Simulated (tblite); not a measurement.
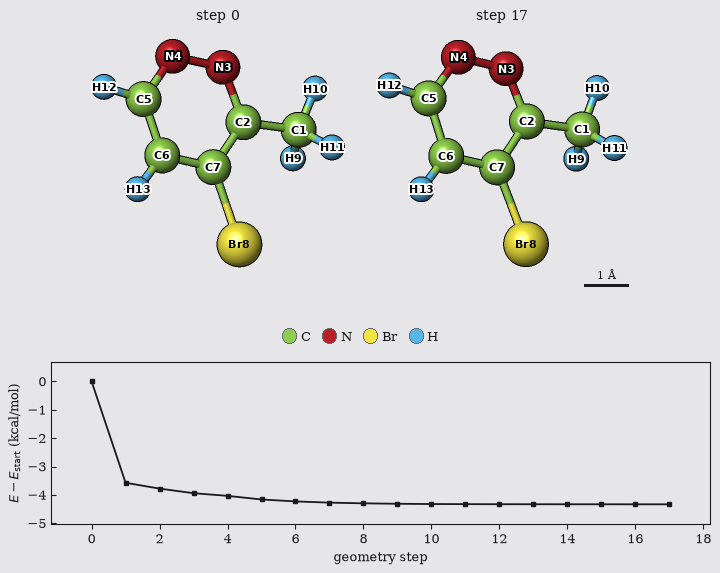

First and last geometry of a relaxation of C5H5BrN2, with the history of the run. The picture is a ball-and-stick view, seen at a tilt.

Theory: tblite, GFN2-xTB geometry optimisation, gas phase. 

Question: Read the history and describe the run.

Answer: It converged. After 17 geometry steps the energy has fallen by 4.33 kcal/mol. The atom that moves furthest after the best rigid fit is Br8 (0.072 Å). Largest moves by element: Br 0.072 Å, H 0.055 Å, N 0.048 Å, C 0.037 Å. Among the contacts that change: N3–N4 1.355 → 1.295 Å, C2–N3 1.366 → 1.321 Å, N4–C5 1.337 → 1.315 Å, C5–C6 1.380 → 1.396 Å. Bond angles that change, for instance: C2–C1–H10 111.6° → 109.3°, C6–C7–Br8 118.2° → 120.5°, H9–C1–H10 107.3° → 109.6°.
